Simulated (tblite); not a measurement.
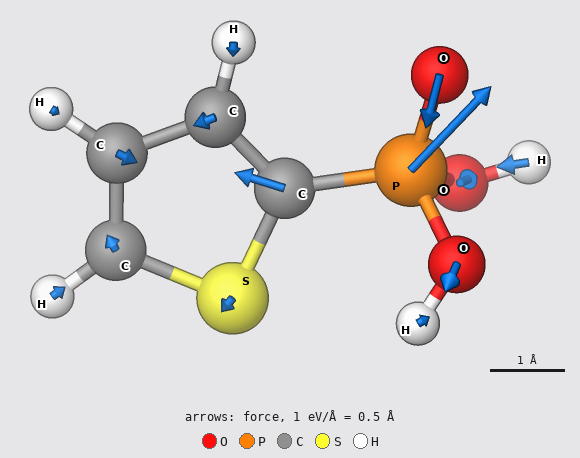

Starting geometry of C4H5O3PS with the computed forces as blue arrows. A ball-and-stick model, seen at a tilt.

All numbers below come from GFN2-xTB geometry optimisation, gas phase in tblite 0.8.0. 

### What follows when this structure is relaxed?

It isn't relaxed: the largest force vector, on the P atom, is 3.26 eV/Å. The final displacements have little in common with the starting forces (cosine between the two patterns 0.21). The energy falls by 6.46 kcal/mol in 61 geometry steps. An H atom moves most after the best rigid fit: 0.71 Å. By element the largest moves are H 0.71 Å, O 0.32 Å, P 0.15 Å, C 0.08 Å, S 0.02 Å. Near-neighbour distances that change, for instance: C–P 1.734 → 1.799 Å, O–P 1.488 → 1.456 Å, H–O 0.979 → 0.956 Å, C–C 1.430 → 1.410 Å. Among the angles between lasting bonds that change: O–P–C 108.0° → 104.6°, O–P–O 99.1° → 101.9°, O–P–C 108.2° → 105.7°. Groups turn about O–P by about 65°, O–P by about 45°. Cost: 0.44 s on 1 thread of Arm Neoverse V1, on a shared host.
